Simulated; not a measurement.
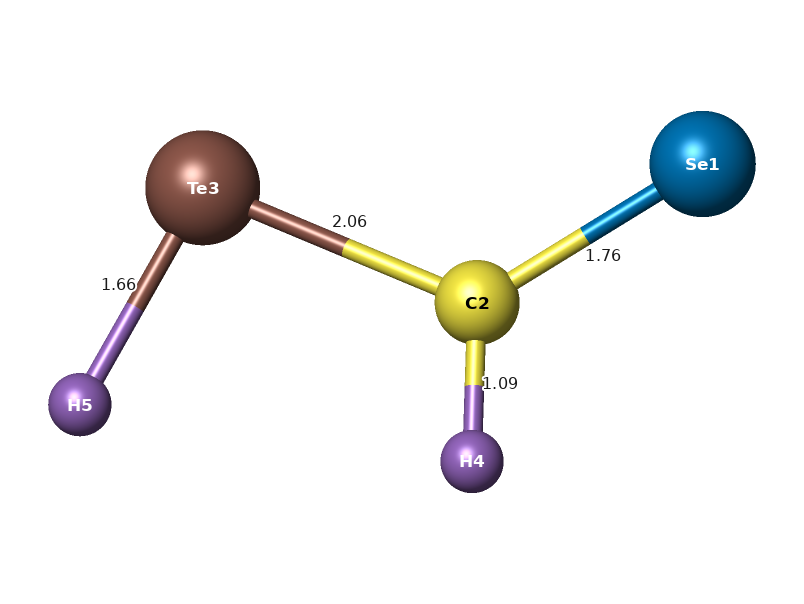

Bond lengths are marked in Å; every bond is drawn as one stick. Computed geometry: PBE0-D4/def2-TZVP optimisation.

Question: Which of the marked bonds are single, double, triple or aromatic?

Answer: Se1–C2 double; C2–Te3 single; C2–H4 single; Te3–H5 single.

Question: Give the structure as SMILES.

Answer: [Se]=C[TeH]

Timing: the PBE0-D4/def2-TZVP relaxation behind this (5 atoms in its input) took 17 s (wall time) on 2 threads of Arm Neoverse V2. The host was shared, and the program was a development build.
